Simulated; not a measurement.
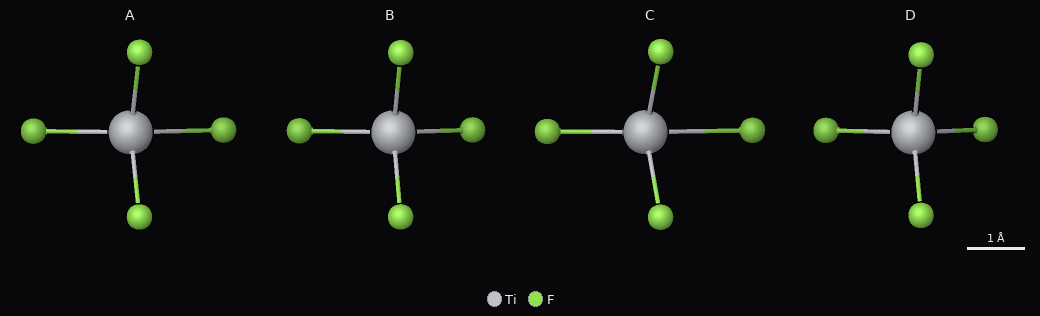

4 geometries from one relaxation of TiF$_{4}$, in shuffled order. Style: ball-and-stick. Shown face on.

Level of theory: RKS PBE0-D4/def2-TZVP. (force threshold 0.005 eV/Å; at most 200 steps)

**Put them in the order of the run, from the start to the converged end.**

C, A, B, D. They are steps 0, 1, 2, 5, at +34.7 kcal/mol, +13.4 kcal/mol, +5.42 kcal/mol relative to the last. The largest move after the best rigid fit is that of an F atom, 0.58 Å. Largest moves by element: F 0.58 Å, Ti 0.23 Å. Among the contacts that change: F–Ti 2.015 → 1.740 Å, F–Ti 1.745 → 1.740 Å. Bond angles that change, for instance: F–Ti–F 153.6° → 109.5°, F–Ti–F 91.7° → 109.5°, F–Ti–F 102.2° → 109.5°. After 5 geometry steps the energy has fallen by 34.7 kcal/mol. Largest force component: 4.3 eV/Å at the start, 0.00014 eV/Å at the end. Cost: 16 s on 8 threads of Intel Xeon @ 2.50GHz (shared host).
